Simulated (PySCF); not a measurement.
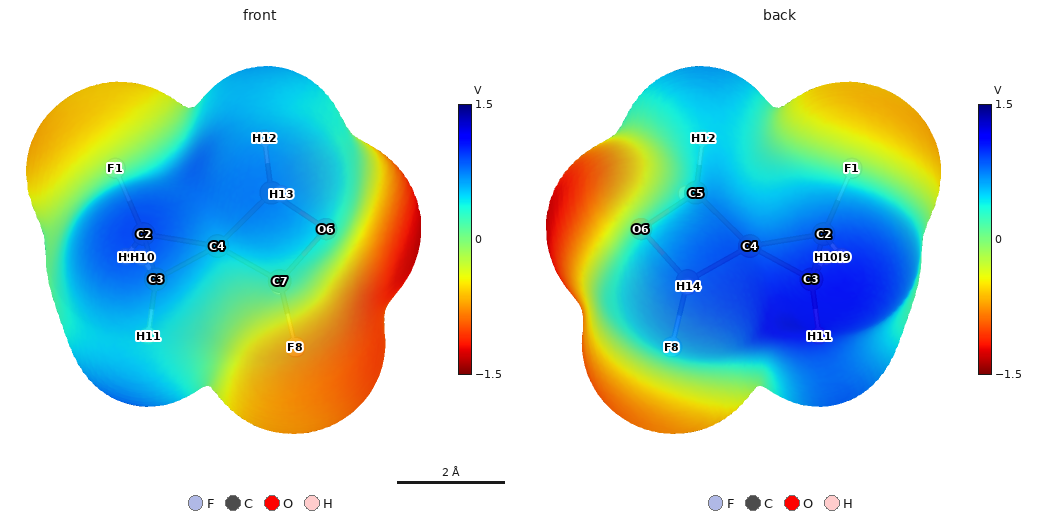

Figure 1: C5H6F2O. The molecular electrostatic potential painted on the density surface at 0.001 e/bohr³, seen from the front and from behind; the colour scale runs from red (negative) to blue (positive).

Geometry: GFN2-xTB.

Method: PySCF, PBE0/pcSseg-1, SCF density, gas phase, non-relativistic.

Input

```
{"job": {"kind": "nmr", "xc": "PBE0", "basis": "pcSseg-1"}, "charge": 0, "multiplicity": 1}
F      2.169048    -0.945135    -0.610124
C      1.452126     0.175547    -0.322126
C      0.965441     0.364612     1.079794
C      0.003654     0.003363    -0.010490
C     -0.873256    -1.228219    -0.149762
O     -1.930385    -0.404509    -0.674819
C     -1.191700     0.771939    -0.534227
F     -1.740670     1.621269     0.391215
H      1.801575     1.010171    -0.918041
H      1.202687    -0.405511     1.797948
H      0.936125     1.365191     1.481938
H     -0.539403    -1.969513    -0.878761
H     -1.160976    -1.714506     0.785344
H     -1.094944     1.354828    -1.460055
```

Launched as:

```sh
OMP_NUM_THREADS=1 python probes_run.py task.json out
```

Question: Where is the surface potential most negative and most positive?

Answer: The most negative region (about −1.3 V) lies over O6, the most positive (about +1.2 V) over C2, C3, C7 and H9. O6 is a likely acceptor of a hydrogen bond.

The PBE0/pcSseg-1 NMR shielding run behind this (14 atoms in its input) needed 49 s (wall time) on one thread (processor not recorded).
